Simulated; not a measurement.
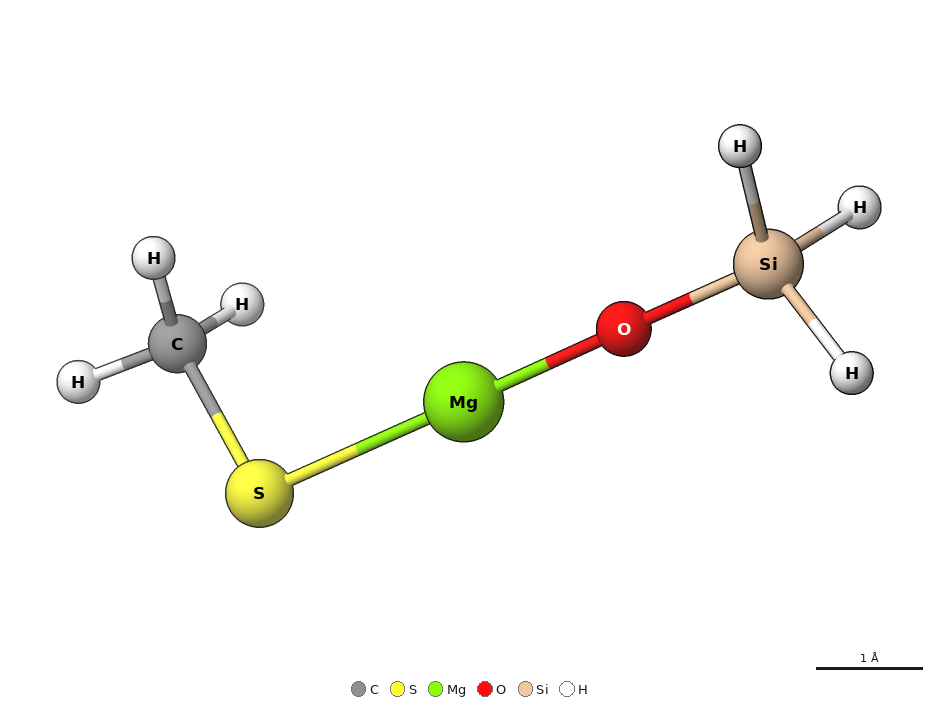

The structure as it stands in the input.

Input:

```yaml
crystal:
  periodic: [false, false, false]
  atoms:
    - {symbol: C, position_ang: [0.419754, -0.981535, 3.021277]}
    - {symbol: S, position_ang: [1.073009, -1.917172, 1.593590]}
    - {symbol: Mg, position_ang: [0.425128, -0.675502, -0.201795]}
    - {symbol: O, position_ang: [-0.088939, 0.307673, -1.605232]}
    - {symbol: Si, position_ang: [-0.547306, 1.186928, -2.876331]}
    - {symbol: H, position_ang: [0.853466, 0.015756, 3.088737]}
    - {symbol: H, position_ang: [0.703612, -1.535781, 3.915678]}
    - {symbol: H, position_ang: [-0.667164, -0.908444, 2.998621]}
    - {symbol: H, position_ang: [-2.032421, 1.325600, -2.933962]}
    - {symbol: H, position_ang: [0.030050, 2.562373, -2.822206]}
    - {symbol: H, position_ang: [-0.103790, 0.563107, -4.157675]}
basis:
  gaussian: {orbitals: "6-31G*"}
hamiltonian: {xc: {name: r2SCAN}}
md: {timestep: 0.5 fs, n_steps: 50, ensemble: nvt_nose_hoover, temperature: 1000, initial_velocities: maxwell_boltzmann, seed: 575}
```

It was started with:

```sh
dft run in.yaml --threads 2 --pin off --events-out ev --progress --plain --max-ram 32768MiB --backend cpu
```

What the program printed (its end):

```
mean field -27336.71496302 eV, -1004.6057454001 hartree, gradient 2.6e-5 eV, S^2 0.000000; 1 other end points of the search recorded, 0 dependent functions left out
the calculation of the forces begins
reference -27336.71497929 eV, -1004.6057459979 hartree; 31, 31 occupied and 68, 68 virtual orbitals, 1196 factors
md step    50: t =    25.00 fs  T =   697.0 K  F+E_penalty+E_count = -27336.71496302 eV  E_kin = 0.810898 eV  conserved = -27335.92041394 eV  (31 SCF iters)
Total energy: -27336.71497929 eV, -1004.6057459979 hartree
Atom 0 at     0.420536    -0.967951     3.096751 Å, force    -1.653493     0.206407    -1.182759 eV/Å
Atom 1 at     1.018449    -1.893339     1.582349 Å, force     0.694659     0.080296     0.542879 eV/Å
Atom 2 at     0.625712    -0.658265    -0.277883 Å, force    -0.514550     0.251009    -0.193242 eV/Å
Atom 3 at    -0.347489     0.164454    -1.578612 Å, force     0.069981     0.609754    -0.510370 eV/Å
Atom 4 at    -0.527295     1.216465    -2.843569 Å, force     1.114961    -1.357776    -0.442138 eV/Å
Atom 5 at     0.749114     0.066508     3.275554 Å, force     0.240130    -0.178353    -0.523112 eV/Å
Atom 6 at     0.709053    -1.546652     3.960855 Å, force    -0.110881    -0.426198     0.288106 eV/Å
Atom 7 at    -0.694348    -0.967007     2.910157 Å, force     1.039853     0.107172     0.989397 eV/Å
Atom 8 at    -1.916636     1.543434    -3.163154 Å, force    -0.531174     0.346140     0.250345 eV/Å
Atom 9 at     0.386080     2.377864    -2.767489 Å, force    -0.149331     0.537611     0.406024 eV/Å
Atom 10 at    -0.013867     0.663193    -4.169223 Å, force    -0.200154    -0.176062     0.374871 eV/Å
Dipole moment:     0.190512     0.206993     0.296773 e Å
```

Self-consistency was reached.

Time and hardware: the run behind this (11 atoms in its input) needed 3.1 min of wall time on 2 threads of AMD EPYC 7R13. The host was shared, so the time is rough. The program was a development build.
